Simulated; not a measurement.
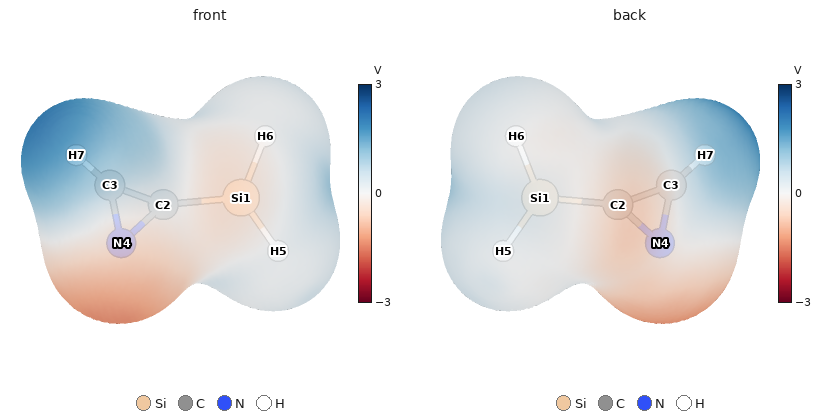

Figure 1: C2H3NSi (SMILES [SiH2]=C1C=N1). The electrostatic potential painted on the density surface at 0.002 e/bohr³, seen from the front and from behind; the colour scale runs from red (negative) to blue (positive).

Geometry: a frame of the PBE0-D4/def2-SVP trajectory; not at a stationary point (largest force 2.0 eV/Å).

Theory: RKS PBE0-D4/def2-TZVPP.

Input file:

```
crystal:
  periodic: [false, false, false]
  atoms:
    - {symbol: Si, position_ang: [-0.698265, 1.147756, -0.471229]}
    - {symbol: C, position_ang: [-0.062724, -0.386248, 0.070851]}
    - {symbol: C, position_ang: [0.942835, -1.214351, 0.640990]}
    - {symbol: N, position_ang: [0.447868, -1.685996, -0.426285]}
    - {symbol: H, position_ang: [-1.582096, 1.235683, -1.573139]}
    - {symbol: H, position_ang: [-0.667690, 2.351818, 0.443625]}
    - {symbol: H, position_ang: [1.737001, -1.528096, 1.276973]}
basis:
  gaussian: {orbitals: def2-TZVPP}
hamiltonian: {xc: pbe0, dispersion: d4}
output: {forces: true, orbitals: {seedname: orbitals}}
```

Launched as:

```sh
dft run in.yaml --threads 2 --pin off --events-out ev --progress --plain --max-ram 3481MiB
```

Question: Which sites attract a positive test charge, and which a negative one?

Answer: A positive charge is drawn to the negative regions and a negative charge to the positive ones. The most negative region (about −1.4 V) lies over N4, the most positive (about +2.1 V) over H7. N4 is a likely acceptor of a hydrogen bond.

Time and hardware: the run behind this (7 atoms in its input) needed 2.5 s (wall time) on 2 threads of Arm Neoverse V2. The host was shared with other jobs. The program was a development build.
